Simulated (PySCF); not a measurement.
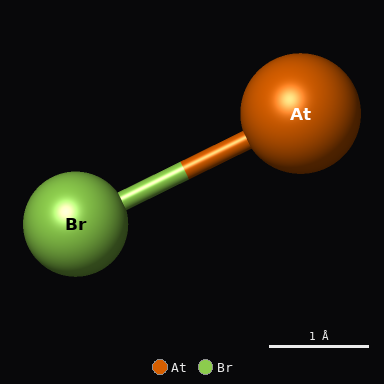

A diatomic species, drawn at its B3LYP/cc-pVDZ(-PP) (UKS) bond length. Charge +1, doublet. Singly occupied orbitals: π↑. Program: PySCF 2.14.0; At cc-pVDZ-PP with ECP60, Br cc-pVDZ-PP with ECP10; scalar-relativistic core potentials.

Give the equilibrium distance, the harmonic wavenumber and the dissociation energy to ground-configuration atoms with B3LYP/cc-pVDZ(-PP) (UKS); CCSD(T)/cc-pVDZ(-PP) (UHF).

The species is AtBr⁺.

| level | r_e (Å) | ω_e (cm⁻¹) | D_e (eV) |
| --- | --- | --- | --- |
| B3LYP/cc-pVDZ(-PP) (UKS) | 2.535 | 257 | 2.31 |
| CCSD(T)/cc-pVDZ(-PP) (UHF) | 2.544 | 249 | 1.65 |
